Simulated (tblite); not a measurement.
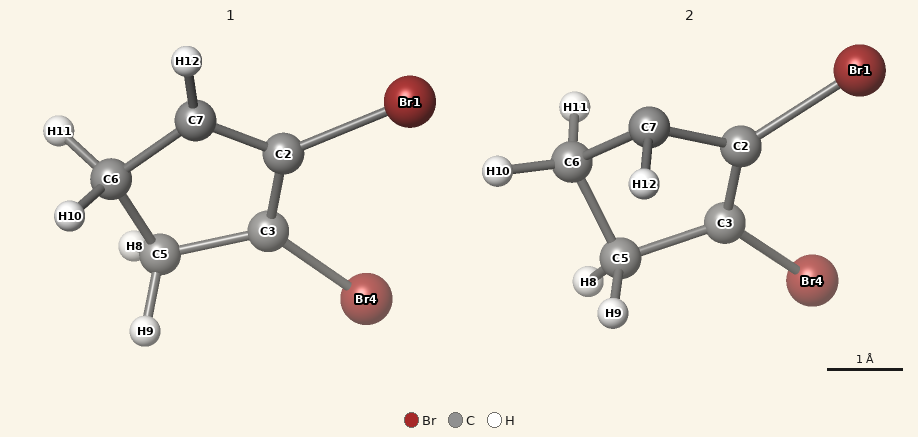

Two geometries of C5H5Br2 (multiplicity 2), drawn at one scale. One is the start of a relaxation, the other its converged end. Style: ball-and-stick. Shown from a free direction.

All numbers below come from GFN2-xTB geometry optimisation, gas phase in tblite. 

Question: Which of the two is the end point?

Answer: Structure 1 is the relaxed one. The energy falls by 40.0 kcal/mol in 60 geometry steps. H12 moves most after the best rigid fit: 1.69 Å. By element the largest moves are H 1.69 Å, Br 0.51 Å, C 0.32 Å. Among the contacts that change: Br1–Br4 3.725 → 3.529 Å, C2–C7 1.498 → 1.369 Å, C7–H12 1.134 → 1.072 Å, C2–C3 1.345 → 1.388 Å. Among the angles between lasting bonds that change: C6–C7–H12 103.7° → 123.9°, C2–C7–H12 109.7° → 126.1°, C2–C7–C6 99.1° → 110.0°.

The GFN2-xTB geometry optimisation behind this (12 atoms in its input) needed 0.33 s on one thread of Arm Neoverse V2, with a peak memory of 0.23 GiB. The host was shared with other jobs, which can slow a run.
